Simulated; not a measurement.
# Relaxation around Se on the As site in GaAs

Se on the As site in GaAs, a crystal with space group F4̄3m: neutral, in a supercell of 54 atoms whose total spin moment was set to 1 μB. The atoms were relaxed with r²SCAN.

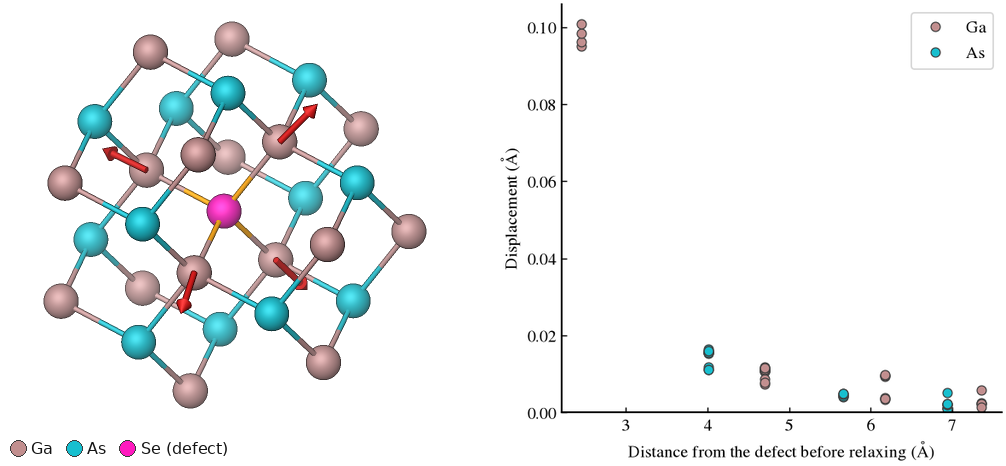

Left: the surroundings of the defect before relaxing, with arrows 15 times as long as the displacements. Right: how far each other atom moves.

The nearest neighbours of the Se atom are four Ga. Their distance from it grows from 2.45 to 2.55 Å on average. The largest displacement of another atom is 0.10 Å; beyond 6.0 Å, half the shortest distance between a defect and its periodic image, no atom moves by more than 0.01 Å.

Run time: 46 min on 4 threads of Arm Neoverse V2, shared host (relaxation of atoms, r2SCAN, spin-polarised, Ga27As26Se, 54 atoms, k-mesh 2×2×2, cutoff 500 eV).
